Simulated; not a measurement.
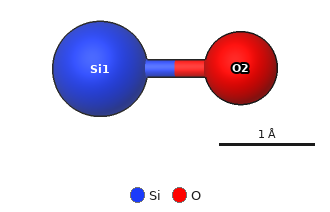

Figure 1. The input geometry (ball-and-stick view, seen at a tilt; atoms are numbered from 1 in the order of the input).

# Geometry relaxation, with input and output: SiO

System: SiO.
Method: B3LYP/def2-SVP, RKS.

Figures and captions count atoms from 1; the log counts them from 0 in places.

## Input file
```yaml
crystal:
  periodic: [false, false, false]
  atoms:
    - {symbol: Si, position_ang: [-0.000010, 0.000000, -0.000000]}
    - {symbol: O, position_ang: [-0.697730, -1.229610, -0.518760]}
basis:
  gaussian: {orbitals: def2-SVP}
hamiltonian: {xc: {name: B3LYP}}
relax: {}
```

Run on 1 thread of Arm Neoverse V2, 24 GiB of memory available, shared host.

Launched with:
```bash
dft run job.yaml --threads 1 --pin off --max-ram 3480MiB --events-out events.jsonl --progress --plain --runs-dir runs
```

## Log
```
The last accepted step is kept in runs//last_step.txt (removed where the run ends without a failure and the disk answers)
Functional definition: B3LYP
  name "B3LYP"
  parameter a0 = 0.2
  parameter ax = 0.72
  parameter ac = 0.81
  exchange = (1 - a0 - ax)*slater_x + ax*b88_x + a0*exact_x
  correlation = (1 - ac)*vwn_rpa_c + ac*lyp_c
308 factors; integrals over basis functions are off by at most 4.1e-4 eV
mean field evaluation 1: about -9912.1784 eV, gradient 6.5e1 eV
mean field evaluation 2: about -9811.0977 eV, gradient 1.8e2 eV
mean field evaluation 4: about -9920.7645 eV, gradient 3.3e0 eV
mean field evaluation 8: about -9920.7982 eV, gradient 1.1e-1 eV
mean field -9920.79822483 eV, -364.5826102039 hartree, gradient 1.7e-6 eV, S^2 0.000000; 0 other end points of the search recorded, 0 dependent functions left out
the calculation of the forces begins
reference -9920.79837612 eV, -364.5826157638 hartree; 11, 11 occupied and 21, 21 virtual orbitals, 308 factors
relax step   1: F+E_penalty+E_count = -9920.79822483 eV  Δ(F+E_penalty+E_count) = +0.000e0 eV  max|allowed force component| = 1.074e0 eV/Å  Δτ_max = 0.0000 Å  (24 SCF iters, accepted)
these checks for a lower state are left out or cut short: starts, cluster_reference, orbital_swaps, neighbouring_geometries, increment
308 factors; integrals over basis functions are off by at most 4.1e-4 eV
mean field evaluation 16: about -9920.8088 eV, gradient 8.3e-1 eV
mean field -9920.80909270 eV, -364.5830095907 hartree, gradient 4.5e-6 eV, S^2 0.000000; 0 other end points of the search recorded, 0 dependent functions left out
the calculation of the forces begins
reference -9920.80924360 eV, -364.5830151363 hartree; 11, 11 occupied and 21, 21 virtual orbitals, 308 factors
relax step   2: F+E_penalty+E_count = -9920.80909270 eV  Δ(F+E_penalty+E_count) = -1.087e-2 eV  max|allowed force component| = 4.879e-1 eV/Å  Δτ_max = 0.0057 Å  (22 SCF iters, accepted)
these checks for a lower state are left out or cut short: starts, cluster_reference, orbital_swaps, neighbouring_geometries, increment
308 factors; integrals over basis functions are off by at most 4.2e-4 eV
mean field -9920.81207063 eV, -364.5831190277 hartree, gradient 5.5e-6 eV, S^2 0.000000; 0 other end points of the search recorded, 0 dependent functions left out
the calculation of the forces begins
reference -9920.81222119 eV, -364.5831245607 hartree; 11, 11 occupied and 21, 21 virtual orbitals, 308 factors
relax step   3: F+E_penalty+E_count = -9920.81207063 eV  Δ(F+E_penalty+E_count) = -2.978e-3 eV  max|allowed force component| = 1.897e-2 eV/Å  Δτ_max = 0.0048 Å  (22 SCF iters, accepted)
these checks for a lower state are left out or cut short: starts, cluster_reference, orbital_swaps, neighbouring_geometries, increment
308 factors; integrals over basis functions are off by at most 4.2e-4 eV
mean field evaluation 32: about -9920.8121 eV, gradient 5.6e-6 eV
mean field -9920.81207530 eV, -364.5831191995 hartree, gradient 5.6e-6 eV, S^2 0.000000; 0 other end points of the search recorded, 0 dependent functions left out
the calculation of the forces begins
reference -9920.81222585 eV, -364.5831247319 hartree; 11, 11 occupied and 21, 21 virtual orbitals, 308 factors
relax step   4: F+E_penalty+E_count = -9920.81207530 eV  Δ(F+E_penalty+E_count) = -4.673e-6 eV  max|allowed force component| = 2.363e-4 eV/Å  Δτ_max = 0.0002 Å  (17 SCF iters, accepted)
```

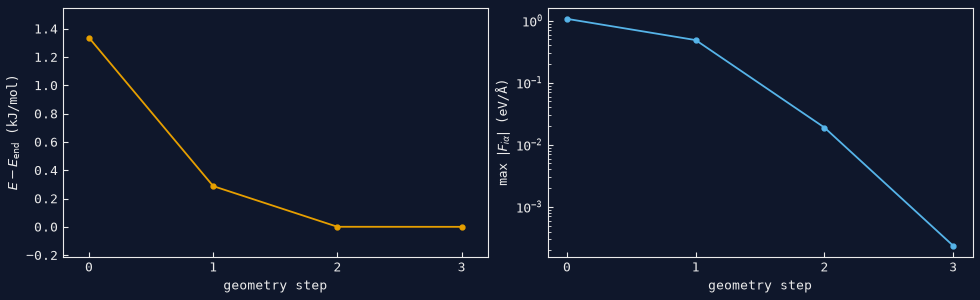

Figure 2. Progress of the relaxation, step by step (the first geometry is step 0 here and step 1 in the log). The energy falls by 1.34 kJ/mol in 3 geometry steps. The largest force component goes from 1.1 to 0.00024 eV/Å. The largest moves after the best rigid fit, 0.011 Å, are those of Si1 and O2. By element the largest moves are Si 0.011 Å, O 0.011 Å. Among the contacts that change: Si1–O2 1.506 → 1.527 Å. (Atoms are counted from 1 in the order of the input.)

```
308 factors; integrals over basis functions are off by at most 4.2e-4 eV
mean field -9920.81207530 eV, -364.5831191995 hartree, gradient 5.6e-6 eV, S^2 0.000000; 1 other end points of the search recorded, 0 dependent functions left out
the calculation of the forces begins
reference -9920.81222585 eV, -364.5831247319 hartree; 11, 11 occupied and 21, 21 virtual orbitals, 308 factors
Total energy: -9920.81222585 eV, -364.5831247319 hartree
Atom 0 at     0.004965     0.008768     0.003699 Å, force     0.000134     0.000236     0.000100 eV/Å
Atom 1 at    -0.702705    -1.238378    -0.522459 Å, force    -0.000134    -0.000236    -0.000100 eV/Å
Dipole moment:     0.258268     0.455152     0.192024 e Å
```

## Trajectory as extended XYZ (Å, eV, eV/Å), 4 frames, from step=1 to step=4
```
2
Properties=species:S:1:pos:R:3:forces:R:3 step=1 energy=-9920.79823
Si    0.0000    0.0000    0.0000    0.6094   1.0739   0.4531
O    -0.6977   -1.2296   -0.5188   -0.6094  -1.0739  -0.4531
2
Properties=species:S:1:pos:R:3:forces:R:3 step=2 energy=-9920.80909
Si    0.0026    0.0047    0.0020    0.2769   0.4879   0.2059
O    -0.7004   -1.2343   -0.5207   -0.2769  -0.4879  -0.2059
2
Properties=species:S:1:pos:R:3:forces:R:3 step=3 energy=-9920.81207
Si    0.0049    0.0086    0.0036    0.0108   0.0190   0.0080
O    -0.7026   -1.2382   -0.5224   -0.0108  -0.0190  -0.0080
2
Properties=species:S:1:pos:R:3:forces:R:3 step=4 energy=-9920.81207
Si    0.0050    0.0088    0.0037    0.0001   0.0002   0.0001
O    -0.7027   -1.2384   -0.5225   -0.0001  -0.0002  -0.0001
```

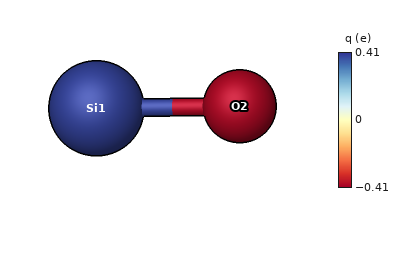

Figure 3. Mulliken charges, as the colour of each atom (ball-and-stick view, seen at a tilt; atoms are numbered from 1 in the order of the input). By element: Si +0.39 and O −0.39 e.

## Results in brief

| quantity | value |
| --- | --- |
| outcome | converged |
| total energy | −364.583125 hartree |
| basis functions | 32 |
| largest force | 0.000 eV/Å |
| SCF solution under orbital rotations | stable |
| dipole moment | 2.68 D |
| wall time | 1.8 s |
| peak memory | 0.083 GiB |
